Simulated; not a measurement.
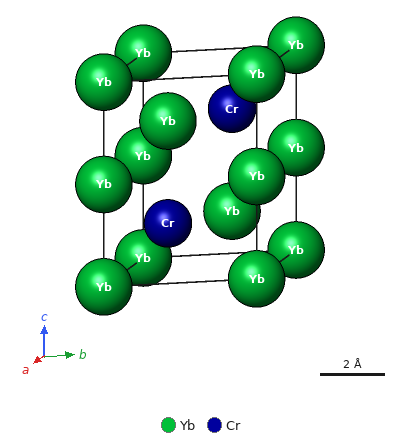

The structure as given in the input (spheres-only view of the reduced cell, seen slightly off an axis).

## Single-point calculation, with input and output: Yb$_{2}$Cr (part 1 of 2)

- system: Yb$_{2}$Cr (P6₃/mmc, 6 atoms in the cell)
- method: DFT with r2SCAN, PAW plane waves, no spin polarisation

The structure is a generated one, with these elements put on the sites of a known structure type; it need not be a known phase.

### What the program printed
```
Warning: the atoms were moved onto the symmetric positions of the space group found under crystal.symmetry.tolerance 3.0e-4 (fractional; no operation is sought that the atoms, as they stand in a round, miss by more than twice it, and no atom is moved by as much as it), and the run uses the moved positions. Before a round's move an operation carried an atom to 3.34e-4 Å from where it should land, the largest such distance. Atom 2 (counting from 0) moved farthest, by 2.90e-4 Å; the longest move in fractions of the cell, of whichever atom, is 0.24 of the tolerance, in 1 round. To run the atoms as typed, lower crystal.symmetry.tolerance until the operations that they miss are no longer found, or set crystal.symmetry.detect: false (a key that needs symmetry detection or time reversal refuses this as the deck is read). The positions used, in the order of the run's atom list: position: [-3.392197547164022e-17, -2.2619167823478836e-17, 0.0]; position: [-3.392197547164022e-17, -2.2619167823478836e-17, 0.5]; position: [0.3333333333333333, 0.3333333333333333, 0.75]; position: [0.6666666666666666, 0.6666666666666666, 0.25]; position: [0.3333333333333333, 0.3333333333333333, 0.25]; position: [0.6666666666666666, 0.6666666666666666, 0.75]; The lattice was moved too: crystal.lattice misses the space group found at crystal.symmetry.tolerance 3.0e-4 in a digit that the deck types, which is why this is a warning: making the lattice exact moves one of its numbers by a whole unit of that number's last typed decimal, or more. The operation that it misses by the most changes a squared length by the fraction 9.69e-7. The run uses the lattice that is a stretch of the typed one, with no rotation, onto the one that keeps every operation to a double's rounding (on a very oblique basis the stretch itself rounds by more); the deck's lattice vector that moved farthest moved by 1.40e-6 Å. To run the lattice as typed, set crystal.symmetry.tolerance under 9.68e-7, the least fraction by which an operation that the lattice misses changes a squared length (the same key also sets how far an atom may lie from its image, so lowering it can lose operations that the atoms keep only within it), or set crystal.symmetry.detect: false, as for the atoms. crystal.lattice made exact, in Å and degrees: [[2.5072961287457307, 4.342764284608363, 0.0], [-2.5072961287457307, 4.342764284608363, 0.0], [0.0, 0.0, 6.59431568]]. Pasted over the deck's crystal.lattice, beside positions in fractional coordinates, it runs the same cell (given as lengths and angles, that cell in the form's own orientation, a rigid turn of the misfit's size from the one run here, for which a checkpoint.post_process_only pass over this run's state can be refused: where this run relaxes nothing, give such a pass this deck's own crystal.lattice, as typed; behind a relaxation, as crystal.lattice, the state's own cell, identity.cell in its checkpoint.json), and a matrix so pasted ends this notice, except on a very skew basis of the lattice, where the rounding of the pasted numbers themselves can read as a misfit: the cell is then moved again, and that move is told again. The lattice as run is in this notice's lattice.as_run_ang field (Run.prep()["deck_notices"] in Python, the deck_notice line of an events file, deck_notices of dft run --dry-run=json, or deck_notices in record.json in the deck's checkpoint.write directory).
Engine: dft, x86_64-unknown-linux-gnu
Pseudopotentials: kind: paw
Pseudopotential: Yb, paw, valence charge 24, recommended cutoff 500 eV (meta_gga), Yb.paw
Pseudopotential: Cr, paw, valence charge 14, recommended cutoff 500 eV (meta_gga), Cr.paw
Functional definition: r2SCAN
  parameter k0 = 0.174
  parameter k1 = 0.065
  parameter a1 = 4.9479
  exchange = r2scan_x(k0 = k0, k1 = k1, a1 = a1)
  correlation = r2scan_c
Crystal: 6 atoms, lattice volume = 143.606 Å³
Basis set: ecut = 500 eV, 3571 PW (Γ), exchange–correlation on 160×160×200 points (64 copies of the dense FFT grid, shifted against one another)
Bands: 75, of which v1, the nominal top of the filled ones, is band 62 counted from 1 (61 counted from 0)
Symmetry: 24 space group operations
Space group: P63/mmc (ITA 194), of the structure as read, at distance tolerance 1.6e-3 Å
k-points: 8 of 48
Non-local potential: Yb, projectors of the file, l = 0: 3, l = 1: 2, l = 2: 2, l = 3: 3
Non-local potential: Cr, projectors of the file, l = 0: 3, l = 1: 2, l = 2: 3, l = 3: 1
PAW form: soft (Blöchl's): semilocal exchange-correlation on the pseudo side does not see the compensation charge
PAW frozen core: Yb, regenerated for the run's functional (the file was generated under x = pbe(κ = 0.804, μ = 0.2195149727645171), c = pbe(β = 0.06672455060314922))
PAW frozen core: Cr, regenerated for the run's functional (the file was generated under x = pbe(κ = 0.804, μ = 0.2195149727645171), c = pbe(β = 0.06672455060314922))
PAW one-centre angular grid: Yb, 2702 points (default); XC on 160 Gauss nodes
PAW one-centre angular grid: Cr, 590 points (default); XC on 160 Gauss nodes
Initial density: superposition of atomic densities (chi_scale 0.1, normalization cell)
Initial wavefunctions: pseudopotential atomic-orbital guess
Functional: x = r2scan, c = r2scan; τ floored in thin density (d = 2e-4 eV/Å³)
SCF iter   1: F=—  HF=-61990.690082 eV  |F-HF|=—  |Δ(HF+E_count)|=         —  Δρ=2.31e-1  dr2=1.13e2  dr2_τ=2.14e0  ethr=3.10e-3  ⟨swp⟩=5.4  Hψ=2581  notcnv=0
preconditioner: auto → Kerker (q_TF=auto, 2.662 Å⁻¹)  [metal: Δε(μ)=0.071 eV  Ē_g=8.704 eV  σ=0.123 eV  W_gap=0.34  n_scr=40 (ndim 8)  ℏωp=31.0 eV  f_vac=0.000  D(μ)=6.69/eV (n_scr^D=60)]
SCF iter   2: F=—  HF=-62050.205677 eV  |F-HF|=—  |Δ(HF+E_count)|=    5.95e1  S|Δr|=    0.00e0  Δρ=1.09e0  dr2=1.93e3  dr2_τ=1.53e1  ethr=3.10e-3  ⟨swp⟩=4.9  Hψ=1891  notcnv=0  defer=16  recentre
SCF iter   3: F=—  HF=-61987.952099 eV  |F-HF|=—  |Δ(HF+E_count)|=    6.23e1  S|Δr|=    0.00e0  Δρ=1.65e-1  dr2=5.31e1  dr2_τ=1.78e-1  ethr=3.10e-3  ⟨swp⟩=5.0  Hψ=1829  notcnv=0  defer=1
SCF iter   4: F=—  HF=-61985.533048 eV  |F-HF|=—  |Δ(HF+E_count)|=    2.42e0  S|Δr|=    0.00e0  Δρ=8.58e-2  dr2=9.47e0  dr2_τ=6.88e-2  ethr=3.10e-3  ⟨swp⟩=3.9  Hψ=1285  notcnv=0  defer=38
SCF iter   5: F=—  HF=-61984.409674 eV  |F-HF|=—  |Δ(HF+E_count)|=    1.12e0  S|Δr|=    0.00e0  Δρ=1.94e-1  dr2=5.76e1  dr2_τ=2.66e-1  ethr=3.10e-3  ⟨swp⟩=3.0  Hψ=1096  notcnv=0  defer=34  recentre
SCF iter   6: F=—  HF=-61983.301763 eV  |F-HF|=—  |Δ(HF+E_count)|=    1.11e0  S|Δr|=    0.00e0  Δρ=5.41e-2  dr2=4.49e0  dr2_τ=2.24e-2  ethr=3.10e-3  ⟨swp⟩=3.1  Hψ=996  notcnv=0  defer=28
SCF iter   7: F=—  HF=-61984.103708 eV  |F-HF|=—  |Δ(HF+E_count)|=   8.02e-1  S|Δr|=    0.00e0  Δρ=2.48e-1  dr2=1.03e2  dr2_τ=7.46e-1  ethr=3.10e-3  ⟨swp⟩=3.4  Hψ=1047  notcnv=0  defer=32  recentre
SCF iter   8: F=—  HF=-61983.047074 eV  |F-HF|=—  |Δ(HF+E_count)|=    1.06e0  S|Δr|=    0.00e0  Δρ=1.53e-2  dr2=2.30e-1  dr2_τ=1.08e-2  ethr=3.10e-3  ⟨swp⟩=3.2  Hψ=862  notcnv=0  defer=22
SCF iter   9: F=—  HF=-61985.616278 eV  |F-HF|=—  |Δ(HF+E_count)|=    2.57e0  S|Δr|=    0.00e0  Δρ=3.97e-1  dr2=2.53e2  dr2_τ=6.89e-1  ethr=1.86e-4  ⟨swp⟩=3.5  Hψ=1394  notcnv=0  defer=22
SCF iter  10: F=—  HF=-61983.062518 eV  |F-HF|=—  |Δ(HF+E_count)|=    2.55e0  S|Δr|=    0.00e0  Δρ=1.59e-2  dr2=3.42e-1  dr2_τ=8.14e-3  ethr=1.86e-4  ⟨swp⟩=3.4  Hψ=1517  notcnv=0  defer=10
SCF iter  11: F=—  HF=-61983.128076 eV  |F-HF|=—  |Δ(HF+E_count)|=   6.56e-2  S|Δr|=    0.00e0  Δρ=3.67e-2  dr2=2.35e0  dr2_τ=1.70e-2  ethr=1.86e-4  ⟨swp⟩=3.0  Hψ=1309  notcnv=0  defer=26  recentre
SCF iter  12: F=—  HF=-61983.097692 eV  |F-HF|=—  |Δ(HF+E_count)|=   3.04e-2  S|Δr|=    0.00e0  Δρ=9.11e-3  dr2=7.87e-2  dr2_τ=2.58e-3  ethr=1.86e-4  ⟨swp⟩=2.8  Hψ=860  notcnv=0  defer=26
SCF iter  13: F=—  HF=-61983.184715 eV  |F-HF|=—  |Δ(HF+E_count)|=   8.70e-2  S|Δr|=    0.00e0  Δρ=5.21e-2  dr2=4.44e0  dr2_τ=1.76e-2  ethr=6.35e-5  ⟨swp⟩=2.9  Hψ=1058  notcnv=0  defer=26  recentre
SCF iter  14: F=—  HF=-61983.270361 eV  |F-HF|=—  |Δ(HF+E_count)|=   8.56e-2  S|Δr|=    0.00e0  Δρ=8.82e-2  dr2=1.29e1  dr2_τ=4.96e-2  ethr=6.35e-5  ⟨swp⟩=2.0  Hψ=661  notcnv=0  defer=26
SCF iter  15: F=—  HF=-61983.122329 eV  |F-HF|=—  |Δ(HF+E_count)|=   1.48e-1  S|Δr|=    0.00e0  Δρ=1.13e-2  dr2=2.07e-1  dr2_τ=2.45e-3  ethr=6.35e-5  ⟨swp⟩=3.0  Hψ=1198  notcnv=0  defer=26
SCF iter  16: F=—  HF=-61983.113569 eV  |F-HF|=—  |Δ(HF+E_count)|=   8.76e-3  S|Δr|=    0.00e0  Δρ=8.51e-3  dr2=8.88e-2  dr2_τ=9.29e-4  ethr=6.35e-5  ⟨swp⟩=2.0  Hψ=833  notcnv=0  defer=26
SCF iter  17: F=—  HF=-61983.121735 eV  |F-HF|=—  |Δ(HF+E_count)|=   8.17e-3  S|Δr|=    0.00e0  Δρ=1.90e-2  dr2=5.13e-1  dr2_τ=1.42e-3  ethr=6.35e-5  ⟨swp⟩=2.0  Hψ=901  notcnv=0  defer=26  recentre
SCF iter  18: F=—  HF=-61983.110913 eV  |F-HF|=—  |Δ(HF+E_count)|=   1.08e-2  S|Δr|=    0.00e0  Δρ=3.91e-3  dr2=1.57e-2  dr2_τ=2.59e-4  ethr=6.35e-5  ⟨swp⟩=2.0  Hψ=866  notcnv=0  defer=26
SCF iter  19: F=—  HF=-61983.120923 eV  |F-HF|=—  |Δ(HF+E_count)|=   1.00e-2  S|Δr|=    0.00e0  Δρ=4.72e-3  dr2=3.76e-2  dr2_τ=3.18e-4  ethr=1.27e-5  ⟨swp⟩=2.0  Hψ=1110  notcnv=0  defer=26
SCF iter  20: F=—  HF=-61983.123428 eV  |F-HF|=—  |Δ(HF+E_count)|=   2.50e-3  S|Δr|=    0.00e0  Δρ=5.67e-3  dr2=4.71e-2  dr2_τ=7.30e-5  ethr=1.27e-5  ⟨swp⟩=2.0  Hψ=829  notcnv=0  defer=26
SCF iter  21: F=—  HF=-61983.125448 eV  |F-HF|=—  |Δ(HF+E_count)|=   2.02e-3  S|Δr|=    0.00e0  Δρ=3.60e-3  dr2=2.04e-2  dr2_τ=1.14e-4  ethr=1.27e-5  ⟨swp⟩=1.1  Hψ=575  notcnv=0  defer=26
SCF iter  22: F=—  HF=-61983.125366 eV  |F-HF|=—  |Δ(HF+E_count)|=   8.21e-5  S|Δr|=    0.00e0  Δρ=2.57e-3  dr2=1.03e-2  dr2_τ=6.15e-5  ethr=1.27e-5  ⟨swp⟩=1.0  Hψ=574  notcnv=0  defer=26
SCF iter  23: F=—  HF=-61983.124571 eV  |F-HF|=—  |Δ(HF+E_count)|=   7.95e-4  S|Δr|=    0.00e0  Δρ=1.78e-3  dr2=5.40e-3  dr2_τ=2.68e-5  ethr=8.29e-6  ⟨swp⟩=1.2  Hψ=576  notcnv=0  defer=26
SCF iter  24: F=—  HF=-61983.124652 eV  |F-HF|=—  |Δ(HF+E_count)|=   8.13e-5  S|Δr|=    0.00e0  Δρ=1.81e-3  dr2=4.35e-3  dr2_τ=6.03e-6  ethr=4.35e-6  ⟨swp⟩=1.9  Hψ=640  notcnv=0  defer=26
SCF iter  25: F=—  HF=-61983.124542 eV  |F-HF|=—  |Δ(HF+E_count)|=   1.10e-4  S|Δr|=    0.00e0  Δρ=8.02e-4  dr2=1.24e-3  dr2_τ=1.11e-5  ethr=3.51e-6  ⟨swp⟩=1.0  Hψ=574  notcnv=0  defer=26
SCF iter  26: F=—  HF=-61983.124535 eV  |F-HF|=—  |Δ(HF+E_count)|=   7.69e-6  S|Δr|=    0.00e0  Δρ=5.58e-4  dr2=5.25e-4  dr2_τ=5.82e-6  ethr=9.97e-7  ⟨swp⟩=1.5  Hψ=592  notcnv=0  defer=26
SCF iter  27: F=—  HF=-61983.124528 eV  |F-HF|=—  |Δ(HF+E_count)|=   6.90e-6  S|Δr|=    0.00e0  Δρ=2.61e-4  dr2=1.09e-4  dr2_τ=5.74e-7  ethr=4.24e-7  ⟨swp⟩=1.5  Hψ=726  notcnv=0  defer=26
SCF iter  28: F=—  HF=-61983.124524 eV  |F-HF|=—  |Δ(HF+E_count)|=   3.89e-6  S|Δr|=    0.00e0  Δρ=1.92e-4  dr2=5.59e-5  dr2_τ=5.07e-7  ethr=8.78e-8  ⟨swp⟩=1.9  Hψ=777  notcnv=0  defer=26
SCF iter  29: F=—  HF=-61983.124523 eV  |F-HF|=—  |Δ(HF+E_count)|=   1.27e-6  S|Δr|=    0.00e0  Δρ=1.23e-4  dr2=2.14e-5  dr2_τ=1.33e-7  ethr=4.51e-8  ⟨swp⟩=1.5  Hψ=579  notcnv=0  defer=26
SCF iter  30: F=—  HF=-61983.124523 eV  |F-HF|=—  |Δ(HF+E_count)|=   3.66e-7  S|Δr|=    0.00e0  Δρ=7.32e-5  dr2=7.16e-6  dr2_τ=9.85e-8  ethr=1.73e-8  ⟨swp⟩=2.4  Hψ=862  notcnv=0  defer=26
SCF iter  31: F=—  HF=-61983.124525 eV  |F-HF|=—  |Δ(HF+E_count)|=   2.23e-6  S|Δr|=    0.00e0  Δρ=1.52e-4  dr2=3.35e-5  dr2_τ=8.73e-8  ethr=5.77e-9  ⟨swp⟩=2.0  Hψ=863  notcnv=0  defer=26  recentre
SCF iter  32: F=—  HF=-61983.124523 eV  |F-HF|=—  |Δ(HF+E_count)|=   1.77e-6  S|Δr|=    0.00e0  Δρ=4.21e-5  dr2=3.11e-6  dr2_τ=5.18e-8  ethr=5.77e-9  ⟨swp⟩=2.0  Hψ=859  notcnv=0  defer=26
SCF iter  33: F=—  HF=-61983.124523 eV  |F-HF|=—  |Δ(HF+E_count)|=   5.02e-8  S|Δr|=    0.00e0  Δρ=1.38e-5  dr2=2.24e-7  dr2_τ=3.54e-9  ethr=2.51e-9  ⟨swp⟩=1.1  Hψ=575  notcnv=0  defer=26
SCF iter  34: F=—  HF=-61983.124523 eV  |F-HF|=—  |Δ(HF+E_count)|=   8.80e-8  S|Δr|=    0.00e0  Δρ=1.27e-5  dr2=2.51e-7  dr2_τ=2.08e-9  ethr=1.81e-10  ⟨swp⟩=2.0  Hψ=1037  notcnv=0  defer=26
SCF iter  35: F=—  HF=-61983.124523 eV  |F-HF|=—  |Δ(HF+E_count)|=  3.06e-10  S|Δr|=    0.00e0  Δρ=8.31e-6  dr2=1.16e-7  dr2_τ=8.40e-10  ethr=1.81e-10  ⟨swp⟩=1.0  Hψ=574  notcnv=0  defer=26
SCF iter  36: F=-61983.124523 eV  HF=-61983.124523 eV  |F-HF|=2.76e-8  |Δ(HF+E_count)|=   4.29e-9  S|Δr|=    0.00e0  Δρ=3.52e-6  dr2=2.05e-8  dr2_τ=7.76e-11  ethr=8.06e-11  ⟨swp⟩=16.5  Hψ=4757  notcnv=0
SCF 1 converged in 36 iterations: F = -61983.124523 eV  dr2 = 2.05e-8
  greatest PAW one-centre occupation: 1.000 electrons in one spin orbital (limit 2), on the Cr atom at site 5 (counted from 0), in its partial waves of l = 0
```

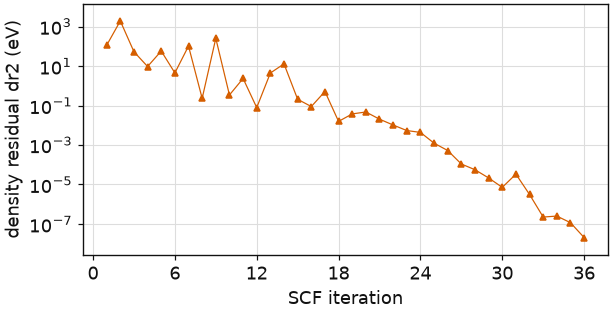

Convergence of the self-consistent field: density residual dr2 against the SCF iteration. The residual falls unevenly and jumps up by a factor of two or more 10 times on the way down.

```
SCF converged after 36 iterations
Stability not checked: this state was not tested for a lower state beside it, because cold or Methfessel-Paxton smearing, or corrected tetrahedra, fill the levels in a way that the test cannot read (fill_not_monotonic; see scf.lower_state_search)
Free energy (F): -61983.124523 eV
Harris-Foulkes:  -61983.124523 eV  (|F-HF|=2.76e-8)
Internal energy: -61983.191520 eV  (E = F + TS)
E sigma→0 (E₀):  -61983.146856 eV
Entropy (-TS):   0.066997 eV (11.166 meV/atom)
Fermi energy:    13.436256 eV
```

Time and hardware: the run behind this (6 atoms in its input) needed 19 s of wall time on one thread of Intel Xeon 6975P-C (Granite Rapids), with a peak memory of 0.85 GiB. The host was shared with other jobs. The program was a development build.
